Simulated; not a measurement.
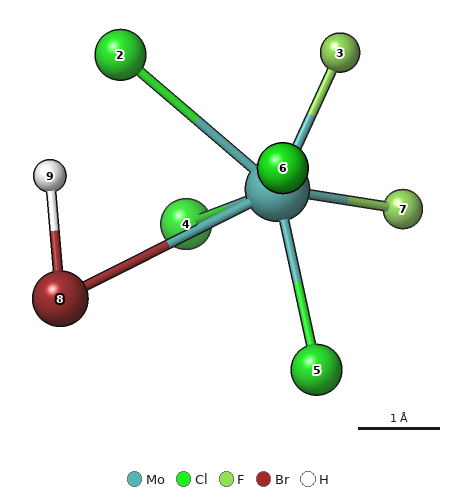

The input geometry (ball-and-stick view, seen at a tilt; atoms are numbered from 1 in the order of the input). Sticks mark near contacts. Bond lengths as drawn: Br–H 1.55 Å, Br–Mo 3.15 Å, Cl–Mo 2.28 to 2.56 Å and F–Mo 1.86 to 1.87 Å.

MoHBrCl₄F₂: molecular dynamics (part 1 of 4)

System: MoHBrCl₄F₂.
Method: RKS PBE/def2-SVP.

It belongs to a series of runs on one base structure; here: dynamics from the highest image of the converged band. Figures and captions count atoms from 1; the log counts them from 0 in places.

### Input
```yaml
crystal:
  periodic: [false, false, false]
  atoms:
    - { symbol: Mo, position_ang: [-0.114807, 0.109341, -0.118122] }
    - { symbol: Cl, position_ang: [0.724639, 0.6137, 2.252487] }
    - { symbol: F, position_ang: [1.599428, -0.605362, -0.025666] }
    - { symbol: Cl, position_ang: [-0.060143, 2.38932, -0.184969] }
    - { symbol: Cl, position_ang: [-2.116149, -0.068909, -1.290733] }
    - { symbol: Cl, position_ang: [-0.746529, -1.86841, 0.872504] }
    - { symbol: F, position_ang: [0.486339, 0.177162, -1.882694] }
    - { symbol: Br, position_ang: [-2.413449, 1.002218, 1.845373] }
    - { symbol: H, position_ang: [-1.011729, 0.98564, 2.498221] }
basis:
  gaussian: { orbitals: def2-SVP }
hamiltonian:
  xc: pbe
md:
  timestep: 0.5
  n_steps: 200
  ensemble: nve
  temperature: 100.0
  initial_velocities: maxwell_boltzmann
  seed: 10873
```

Run on 4 threads of Arm Neoverse V2, 24 GiB of memory available, shared host.

Run as:
```bash
dft run input.yaml --threads 4 --pin off --max-ram 5120MiB --backend cpu --events-out ev --progress --plain --runs-dir out
```

### Log
```
Engine: dft, aarch64-unknown-linux-gnu
Functional definition: PBE
  parameter kappa = 0.804
  parameter beta = 0.06672455060314922
  exchange = pbe_x(kappa = kappa, mu = beta*pi^2/3)
  correlation = pbe_c(beta = beta)
1782 factors; their error is unknown
mean field evaluation 1: about -127377.4355 eV, gradient 6.1e1 eV
mean field evaluation 2: about -126986.0232 eV, gradient 3.9e2 eV
mean field evaluation 4: about -127381.7606 eV, gradient 3.7e1 eV
mean field evaluation 8: about -127384.6436 eV, gradient 4.1e0 eV
mean field evaluation 16: about -127384.5538 eV, gradient 6.8e-2 eV
mean field evaluation 32: about -127379.3486 eV, gradient 1.4e1 eV
mean field -127384.55384417 eV, -4681.2960094214 hartree, gradient 3.1e-5 eV, S^2 0.000000; 3 other end points of the search recorded, 0 dependent functions left out
the calculation of the forces begins
reference -127384.55391677 eV, -4681.2960120895 hartree; 68, 68 occupied and 100, 100 virtual orbitals, 1782 factors
md step     0: t =     0.00 fs  T =   100.0 K  F+E_penalty+E_count = -127384.55384417 eV  E_kin = 0.090482 eV  conserved = -127384.46336217 eV  (96 SCF iters)
these checks for a lower state are left out or cut short: starts, cluster_reference, orbital_swaps, neighbouring_geometries, increment
1782 factors; their error is unknown
mean field -127384.55373586 eV, -4681.2960054411 hartree, gradient 1.4e-5 eV, S^2 0.000000; 0 other end points of the search recorded, 0 dependent functions left out
the calculation of the forces begins
reference -127384.55380846 eV, -4681.2960081091 hartree; 68, 68 occupied and 100, 100 virtual orbitals, 1782 factors
md step     1: t =     0.50 fs  T =    99.9 K  F+E_penalty+E_count = -127384.55373586 eV  E_kin = 0.090373 eV  conserved = -127384.46336238 eV  (40 SCF iters)
[... from here on the SCF iterations and repeated set-up lines of each step are left out, up to the last step ...]
md step     2: t =     1.00 fs  T =    99.5 K  F+E_penalty+E_count = -127384.55342473 eV  E_kin = 0.090062 eV  conserved = -127384.46336227 eV  (40 SCF iters)
md step     3: t =     1.50 fs  T =    99.0 K  F+E_penalty+E_count = -127384.55291269 eV  E_kin = 0.089551 eV  conserved = -127384.46336201 eV  (40 SCF iters)
md step     4: t =     2.00 fs  T =    98.2 K  F+E_penalty+E_count = -127384.55220397 eV  E_kin = 0.088842 eV  conserved = -127384.46336159 eV  (40 SCF iters)
md step     5: t =     2.50 fs  T =    97.2 K  F+E_penalty+E_count = -127384.55130520 eV  E_kin = 0.087944 eV  conserved = -127384.46336099 eV  (40 SCF iters)
md step     6: t =     3.00 fs  T =    96.0 K  F+E_penalty+E_count = -127384.55022534 eV  E_kin = 0.086865 eV  conserved = -127384.46336031 eV  (40 SCF iters)
md step     7: t =     3.50 fs  T =    94.6 K  F+E_penalty+E_count = -127384.54897519 eV  E_kin = 0.085616 eV  conserved = -127384.46335954 eV  (40 SCF iters)
md step     8: t =     4.00 fs  T =    93.1 K  F+E_penalty+E_count = -127384.54756719 eV  E_kin = 0.084208 eV  conserved = -127384.46335872 eV  (40 SCF iters)
md step     9: t =     4.50 fs  T =    91.4 K  F+E_penalty+E_count = -127384.54601489 eV  E_kin = 0.082657 eV  conserved = -127384.46335783 eV  (40 SCF iters)
md step    10: t =     5.00 fs  T =    89.5 K  F+E_penalty+E_count = -127384.54433275 eV  E_kin = 0.080976 eV  conserved = -127384.46335693 eV  (40 SCF iters)
md step    11: t =     5.50 fs  T =    87.5 K  F+E_penalty+E_count = -127384.54253553 eV  E_kin = 0.079180 eV  conserved = -127384.46335601 eV  (40 SCF iters)
md step    12: t =     6.00 fs  T =    85.4 K  F+E_penalty+E_count = -127384.54063812 eV  E_kin = 0.077283 eV  conserved = -127384.46335510 eV  (40 SCF iters)
md step    13: t =     6.50 fs  T =    83.2 K  F+E_penalty+E_count = -127384.53865521 eV  E_kin = 0.075301 eV  conserved = -127384.46335433 eV  (40 SCF iters)
md step    14: t =     7.00 fs  T =    81.0 K  F+E_penalty+E_count = -127384.53660076 eV  E_kin = 0.073247 eV  conserved = -127384.46335349 eV  (40 SCF iters)
md step    15: t =     7.50 fs  T =    78.6 K  F+E_penalty+E_count = -127384.53448839 eV  E_kin = 0.071136 eV  conserved = -127384.46335264 eV  (29 SCF iters)
md step    16: t =     8.00 fs  T =    76.2 K  F+E_penalty+E_count = -127384.53233117 eV  E_kin = 0.068979 eV  conserved = -127384.46335187 eV  (29 SCF iters)
md step    17: t =     8.50 fs  T =    73.8 K  F+E_penalty+E_count = -127384.53014138 eV  E_kin = 0.066790 eV  conserved = -127384.46335112 eV  (30 SCF iters)
md step    18: t =     9.00 fs  T =    71.4 K  F+E_penalty+E_count = -127384.52793115 eV  E_kin = 0.064581 eV  conserved = -127384.46335063 eV  (30 SCF iters)
md step    19: t =     9.50 fs  T =    68.9 K  F+E_penalty+E_count = -127384.52571148 eV  E_kin = 0.062362 eV  conserved = -127384.46334993 eV  (30 SCF iters)
md step    20: t =    10.00 fs  T =    66.5 K  F+E_penalty+E_count = -127384.52349384 eV  E_kin = 0.060145 eV  conserved = -127384.46334924 eV  (30 SCF iters)
md step    21: t =    10.50 fs  T =    64.0 K  F+E_penalty+E_count = -127384.52128939 eV  E_kin = 0.057941 eV  conserved = -127384.46334860 eV  (30 SCF iters)
md step    22: t =    11.00 fs  T =    61.6 K  F+E_penalty+E_count = -127384.51910909 eV  E_kin = 0.055761 eV  conserved = -127384.46334790 eV  (30 SCF iters)
md step    23: t =    11.50 fs  T =    59.3 K  F+E_penalty+E_count = -127384.51696410 eV  E_kin = 0.053617 eV  conserved = -127384.46334721 eV  (30 SCF iters)
md step    24: t =    12.00 fs  T =    56.9 K  F+E_penalty+E_count = -127384.51486537 eV  E_kin = 0.051519 eV  conserved = -127384.46334638 eV  (30 SCF iters)
md step    25: t =    12.50 fs  T =    54.7 K  F+E_penalty+E_count = -127384.51282420 eV  E_kin = 0.049479 eV  conserved = -127384.46334568 eV  (30 SCF iters)
md step    26: t =    13.00 fs  T =    52.5 K  F+E_penalty+E_count = -127384.51085141 eV  E_kin = 0.047506 eV  conserved = -127384.46334503 eV  (29 SCF iters)
md step    27: t =    13.50 fs  T =    50.4 K  F+E_penalty+E_count = -127384.50895753 eV  E_kin = 0.045613 eV  conserved = -127384.46334440 eV  (29 SCF iters)
md step    28: t =    14.00 fs  T =    48.4 K  F+E_penalty+E_count = -127384.50715269 eV  E_kin = 0.043809 eV  conserved = -127384.46334381 eV  (29 SCF iters)
md step    29: t =    14.50 fs  T =    46.5 K  F+E_penalty+E_count = -127384.50544623 eV  E_kin = 0.042103 eV  conserved = -127384.46334321 eV  (31 SCF iters)
md step    30: t =    15.00 fs  T =    44.8 K  F+E_penalty+E_count = -127384.50384675 eV  E_kin = 0.040504 eV  conserved = -127384.46334271 eV  (31 SCF iters)
md step    31: t =    15.50 fs  T =    43.1 K  F+E_penalty+E_count = -127384.50236160 eV  E_kin = 0.039019 eV  conserved = -127384.46334223 eV  (30 SCF iters)
md step    32: t =    16.00 fs  T =    41.6 K  F+E_penalty+E_count = -127384.50099724 eV  E_kin = 0.037655 eV  conserved = -127384.46334204 eV  (30 SCF iters)
md step    33: t =    16.50 fs  T =    40.2 K  F+E_penalty+E_count = -127384.49975810 eV  E_kin = 0.036416 eV  conserved = -127384.46334181 eV  (29 SCF iters)
md step    34: t =    17.00 fs  T =    39.0 K  F+E_penalty+E_count = -127384.49864762 eV  E_kin = 0.035306 eV  conserved = -127384.46334167 eV  (29 SCF iters)
md step    35: t =    17.50 fs  T =    37.9 K  F+E_penalty+E_count = -127384.49766760 eV  E_kin = 0.034326 eV  conserved = -127384.46334166 eV  (29 SCF iters)
md step    36: t =    18.00 fs  T =    37.0 K  F+E_penalty+E_count = -127384.49681820 eV  E_kin = 0.033476 eV  conserved = -127384.46334174 eV  (29 SCF iters)
md step    37: t =    18.50 fs  T =    36.2 K  F+E_penalty+E_count = -127384.49609813 eV  E_kin = 0.032756 eV  conserved = -127384.46334192 eV  (30 SCF iters)
md step    38: t =    19.00 fs  T =    35.5 K  F+E_penalty+E_count = -127384.49550462 eV  E_kin = 0.032162 eV  conserved = -127384.46334218 eV  (28 SCF iters)
md step    39: t =    19.50 fs  T =    35.0 K  F+E_penalty+E_count = -127384.49503362 eV  E_kin = 0.031691 eV  conserved = -127384.46334249 eV  (28 SCF iters)
md step    40: t =    20.00 fs  T =    34.6 K  F+E_penalty+E_count = -127384.49468000 eV  E_kin = 0.031337 eV  conserved = -127384.46334293 eV  (28 SCF iters)
md step    41: t =    20.50 fs  T =    34.4 K  F+E_penalty+E_count = -127384.49443747 eV  E_kin = 0.031094 eV  conserved = -127384.46334337 eV  (29 SCF iters)
md step    42: t =    21.00 fs  T =    34.2 K  F+E_penalty+E_count = -127384.49429912 eV  E_kin = 0.030955 eV  conserved = -127384.46334384 eV  (29 SCF iters)
md step    43: t =    21.50 fs  T =    34.2 K  F+E_penalty+E_count = -127384.49425741 eV  E_kin = 0.030913 eV  conserved = -127384.46334430 eV  (29 SCF iters)
md step    44: t =    22.00 fs  T =    34.2 K  F+E_penalty+E_count = -127384.49430458 eV  E_kin = 0.030960 eV  conserved = -127384.46334481 eV  (29 SCF iters)
md step    45: t =    22.50 fs  T =    34.4 K  F+E_penalty+E_count = -127384.49443259 eV  E_kin = 0.031087 eV  conserved = -127384.46334531 eV  (28 SCF iters)
md step    46: t =    23.00 fs  T =    34.6 K  F+E_penalty+E_count = -127384.49463357 eV  E_kin = 0.031288 eV  conserved = -127384.46334580 eV  (28 SCF iters)
md step    47: t =    23.50 fs  T =    34.9 K  F+E_penalty+E_count = -127384.49489981 eV  E_kin = 0.031554 eV  conserved = -127384.46334624 eV  (29 SCF iters)
md step    48: t =    24.00 fs  T =    35.2 K  F+E_penalty+E_count = -127384.49522397 eV  E_kin = 0.031877 eV  conserved = -127384.46334652 eV  (30 SCF iters)
md step    49: t =    24.50 fs  T =    35.6 K  F+E_penalty+E_count = -127384.49559961 eV  E_kin = 0.032253 eV  conserved = -127384.46334691 eV  (30 SCF iters)
md step    50: t =    25.00 fs  T =    36.1 K  F+E_penalty+E_count = -127384.49602052 eV  E_kin = 0.032673 eV  conserved = -127384.46334725 eV  (30 SCF iters)
md step    51: t =    25.50 fs  T =    36.6 K  F+E_penalty+E_count = -127384.49648127 eV  E_kin = 0.033134 eV  conserved = -127384.46334752 eV  (30 SCF iters)
md step    52: t =    26.00 fs  T =    37.2 K  F+E_penalty+E_count = -127384.49697726 eV  E_kin = 0.033629 eV  conserved = -127384.46334779 eV  (30 SCF iters)
md step    53: t =    26.50 fs  T =    37.7 K  F+E_penalty+E_count = -127384.49750460 eV  E_kin = 0.034157 eV  conserved = -127384.46334809 eV  (30 SCF iters)
md step    54: t =    27.00 fs  T =    38.4 K  F+E_penalty+E_count = -127384.49805988 eV  E_kin = 0.034712 eV  conserved = -127384.46334828 eV  (30 SCF iters)
md step    55: t =    27.50 fs  T =    39.0 K  F+E_penalty+E_count = -127384.49864053 eV  E_kin = 0.035292 eV  conserved = -127384.46334842 eV  (30 SCF iters)
md step    56: t =    28.00 fs  T =    39.7 K  F+E_penalty+E_count = -127384.49924450 eV  E_kin = 0.035896 eV  conserved = -127384.46334852 eV  (30 SCF iters)
md step    57: t =    28.50 fs  T =    40.4 K  F+E_penalty+E_count = -127384.49986891 eV  E_kin = 0.036522 eV  conserved = -127384.46334729 eV  (92 SCF iters)
md step    58: t =    29.00 fs  T =    41.1 K  F+E_penalty+E_count = -127384.50051518 eV  E_kin = 0.037168 eV  conserved = -127384.46334735 eV  (30 SCF iters)
md step    59: t =    29.50 fs  T =    41.8 K  F+E_penalty+E_count = -127384.50118109 eV  E_kin = 0.037834 eV  conserved = -127384.46334739 eV  (29 SCF iters)
md step    60: t =    30.00 fs  T =    42.6 K  F+E_penalty+E_count = -127384.50186596 eV  E_kin = 0.038519 eV  conserved = -127384.46334743 eV  (30 SCF iters)
md step    61: t =    30.50 fs  T =    43.3 K  F+E_penalty+E_count = -127384.50256919 eV  E_kin = 0.039222 eV  conserved = -127384.46334746 eV  (29 SCF iters)
md step    62: t =    31.00 fs  T =    44.1 K  F+E_penalty+E_count = -127384.50329025 eV  E_kin = 0.039943 eV  conserved = -127384.46334750 eV  (30 SCF iters)
md step    63: t =    31.50 fs  T =    45.0 K  F+E_penalty+E_count = -127384.50402859 eV  E_kin = 0.040681 eV  conserved = -127384.46334753 eV  (30 SCF iters)
md step    64: t =    32.00 fs  T =    45.8 K  F+E_penalty+E_count = -127384.50478361 eV  E_kin = 0.041436 eV  conserved = -127384.46334757 eV  (30 SCF iters)
md step    65: t =    32.50 fs  T =    46.6 K  F+E_penalty+E_count = -127384.50555462 eV  E_kin = 0.042207 eV  conserved = -127384.46334761 eV  (30 SCF iters)
md step    66: t =    33.00 fs  T =    47.5 K  F+E_penalty+E_count = -127384.50634085 eV  E_kin = 0.042993 eV  conserved = -127384.46334767 eV  (30 SCF iters)
md step    67: t =    33.50 fs  T =    48.4 K  F+E_penalty+E_count = -127384.50714131 eV  E_kin = 0.043794 eV  conserved = -127384.46334767 eV  (30 SCF iters)
md step    68: t =    34.00 fs  T =    49.3 K  F+E_penalty+E_count = -127384.50795508 eV  E_kin = 0.044607 eV  conserved = -127384.46334774 eV  (30 SCF iters)
md step    69: t =    34.50 fs  T =    50.2 K  F+E_penalty+E_count = -127384.50878094 eV  E_kin = 0.045433 eV  conserved = -127384.46334782 eV  (30 SCF iters)
md step    70: t =    35.00 fs  T =    51.1 K  F+E_penalty+E_count = -127384.50961758 eV  E_kin = 0.046270 eV  conserved = -127384.46334794 eV  (30 SCF iters)
md step    71: t =    35.50 fs  T =    52.1 K  F+E_penalty+E_count = -127384.51046347 eV  E_kin = 0.047115 eV  conserved = -127384.46334803 eV  (30 SCF iters)
md step    72: t =    36.00 fs  T =    53.0 K  F+E_penalty+E_count = -127384.51131697 eV  E_kin = 0.047969 eV  conserved = -127384.46334814 eV  (30 SCF iters)
md step    73: t =    36.50 fs  T =    54.0 K  F+E_penalty+E_count = -127384.51217606 eV  E_kin = 0.048828 eV  conserved = -127384.46334812 eV  (30 SCF iters)
md step    74: t =    37.00 fs  T =    54.9 K  F+E_penalty+E_count = -127384.51303884 eV  E_kin = 0.049691 eV  conserved = -127384.46334816 eV  (30 SCF iters)
md step    75: t =    37.50 fs  T =    55.9 K  F+E_penalty+E_count = -127384.51390295 eV  E_kin = 0.050555 eV  conserved = -127384.46334832 eV  (29 SCF iters)
md step    76: t =    38.00 fs  T =    56.8 K  F+E_penalty+E_count = -127384.51476561 eV  E_kin = 0.051417 eV  conserved = -127384.46334854 eV  (29 SCF iters)
md step    77: t =    38.50 fs  T =    57.8 K  F+E_penalty+E_count = -127384.51562362 eV  E_kin = 0.052275 eV  conserved = -127384.46334875 eV  (29 SCF iters)
md step    78: t =    39.00 fs  T =    58.7 K  F+E_penalty+E_count = -127384.51647348 eV  E_kin = 0.053124 eV  conserved = -127384.46334899 eV  (29 SCF iters)
md step    79: t =    39.50 fs  T =    59.6 K  F+E_penalty+E_count = -127384.51731133 eV  E_kin = 0.053962 eV  conserved = -127384.46334945 eV  (29 SCF iters)
md step    80: t =    40.00 fs  T =    60.5 K  F+E_penalty+E_count = -127384.51813226 eV  E_kin = 0.054783 eV  conserved = -127384.46334976 eV  (30 SCF iters)
md step    81: t =    40.50 fs  T =    61.4 K  F+E_penalty+E_count = -127384.51893132 eV  E_kin = 0.055581 eV  conserved = -127384.46335010 eV  (30 SCF iters)
md step    82: t =    41.00 fs  T =    62.3 K  F+E_penalty+E_count = -127384.51970267 eV  E_kin = 0.056352 eV  conserved = -127384.46335034 eV  (29 SCF iters)
md step    83: t =    41.50 fs  T =    63.1 K  F+E_penalty+E_count = -127384.52044035 eV  E_kin = 0.057090 eV  conserved = -127384.46335076 eV  (29 SCF iters)
md step    84: t =    42.00 fs  T =    63.9 K  F+E_penalty+E_count = -127384.52113734 eV  E_kin = 0.057786 eV  conserved = -127384.46335118 eV  (29 SCF iters)
md step    85: t =    42.50 fs  T =    64.6 K  F+E_penalty+E_count = -127384.52178637 eV  E_kin = 0.058435 eV  conserved = -127384.46335165 eV  (29 SCF iters)
md step    86: t =    43.00 fs  T =    65.2 K  F+E_penalty+E_count = -127384.52237962 eV  E_kin = 0.059027 eV  conserved = -127384.46335215 eV  (29 SCF iters)
md step    87: t =    43.50 fs  T =    65.8 K  F+E_penalty+E_count = -127384.52290909 eV  E_kin = 0.059556 eV  conserved = -127384.46335275 eV  (29 SCF iters)
md step    88: t =    44.00 fs  T =    66.3 K  F+E_penalty+E_count = -127384.52336636 eV  E_kin = 0.060013 eV  conserved = -127384.46335337 eV  (29 SCF iters)
md step    89: t =    44.50 fs  T =    66.7 K  F+E_penalty+E_count = -127384.52374361 eV  E_kin = 0.060389 eV  conserved = -127384.46335452 eV  (39 SCF iters)
md step    90: t =    45.00 fs  T =    67.1 K  F+E_penalty+E_count = -127384.52403143 eV  E_kin = 0.060676 eV  conserved = -127384.46335499 eV  (38 SCF iters)
md step    91: t =    45.50 fs  T =    67.3 K  F+E_penalty+E_count = -127384.52422259 eV  E_kin = 0.060867 eV  conserved = -127384.46335544 eV  (39 SCF iters)
md step    92: t =    46.00 fs  T =    67.4 K  F+E_penalty+E_count = -127384.52430980 eV  E_kin = 0.060954 eV  conserved = -127384.46335583 eV  (39 SCF iters)
md step    93: t =    46.50 fs  T =    67.3 K  F+E_penalty+E_count = -127384.52428661 eV  E_kin = 0.060930 eV  conserved = -127384.46335616 eV  (38 SCF iters)
md step    94: t =    47.00 fs  T =    67.2 K  F+E_penalty+E_count = -127384.52414764 eV  E_kin = 0.060791 eV  conserved = -127384.46335640 eV  (39 SCF iters)
md step    95: t =    47.50 fs  T =    66.9 K  F+E_penalty+E_count = -127384.52388877 eV  E_kin = 0.060532 eV  conserved = -127384.46335655 eV  (39 SCF iters)
md step    96: t =    48.00 fs  T =    66.5 K  F+E_penalty+E_count = -127384.52350745 eV  E_kin = 0.060151 eV  conserved = -127384.46335660 eV  (39 SCF iters)
md step    97: t =    48.50 fs  T =    65.9 K  F+E_penalty+E_count = -127384.52300276 eV  E_kin = 0.059646 eV  conserved = -127384.46335652 eV  (39 SCF iters)
md step    98: t =    49.00 fs  T =    65.2 K  F+E_penalty+E_count = -127384.52237565 eV  E_kin = 0.059019 eV  conserved = -127384.46335634 eV  (39 SCF iters)
md step    99: t =    49.50 fs  T =    64.4 K  F+E_penalty+E_count = -127384.52162891 eV  E_kin = 0.058273 eV  conserved = -127384.46335602 eV  (39 SCF iters)
md step   100: t =    50.00 fs  T =    63.5 K  F+E_penalty+E_count = -127384.52076722 eV  E_kin = 0.057412 eV  conserved = -127384.46335559 eV  (29 SCF iters)
md step   101: t =    50.50 fs  T =    62.4 K  F+E_penalty+E_count = -127384.51979711 eV  E_kin = 0.056442 eV  conserved = -127384.46335511 eV  (29 SCF iters)
md step   102: t =    51.00 fs  T =    61.2 K  F+E_penalty+E_count = -127384.51872635 eV  E_kin = 0.055372 eV  conserved = -127384.46335425 eV  (29 SCF iters)
md step   103: t =    51.50 fs  T =    59.9 K  F+E_penalty+E_count = -127384.51756590 eV  E_kin = 0.054211 eV  conserved = -127384.46335445 eV  (29 SCF iters)
md step   104: t =    52.00 fs  T =    58.5 K  F+E_penalty+E_count = -127384.51632437 eV  E_kin = 0.052971 eV  conserved = -127384.46335366 eV  (30 SCF iters)
```

Run time: the PBE/def2-SVP dynamics run behind this (9 atoms in its input) took 11 min of wall time on 4 threads of Arm Neoverse V2. The machine was shared, so the time is rough. The program was a development build.
